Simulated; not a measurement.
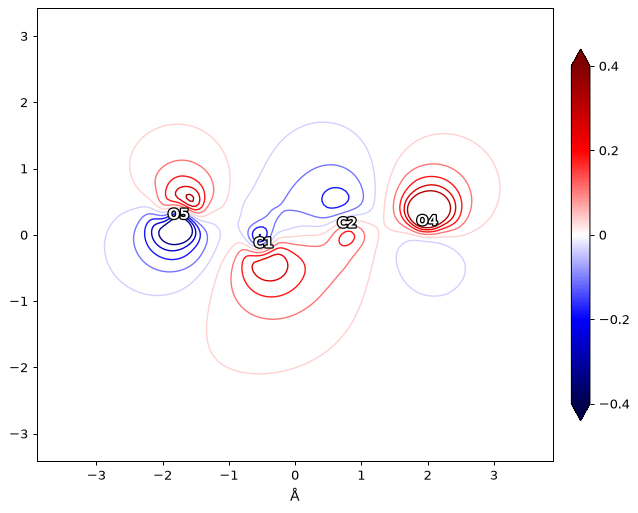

Figure. C₂InO₂ (charge −1). The HOMO on the plane of atoms C2, C1 and O5 (values in Å⁻³ᐟ²; the overall sign is arbitrary).

Geometry: r2SCAN-D4/def2-SVPD; core potentials replace the inner electrons of In.

These are results of isolated molecule in a Gaussian basis; Kohn-Sham density functional theory, functional PBE0, not measurements.

```json
{"atom": "C", "x (Å)": "-0.0185", "y (Å)": "-0.1702", "z (Å)": "0.8954"}
{"atom": "C", "x (Å)": "-0.9106", "y (Å)": "-0.2109", "z (Å)": "-0.0417"}
{"atom": "In", "x (Å)": "1.7363", "y (Å)": "-1.5025", "z (Å)": "1.2647"}
{"atom": "O", "x (Å)": "-1.8567", "y (Å)": "-0.4585", "z (Å)": "-0.7707"}
{"atom": "O", "x (Å)": "0.8847", "y (Å)": "0.5617", "z (Å)": "1.5847"}
```

### Where does this orbital lie, and at what energy?

It lies mainly on C1 (about 25 %), O5 (about 25 %), C2 (about 20 %) and O4 (about 20 %). Its energy is −0.02 eV.

Time and hardware: the run behind this (5 atoms in its input) took 7.2 s of wall time on 2 threads of Arm Neoverse V1. The host was shared, so the time is rough. The program was a development build.
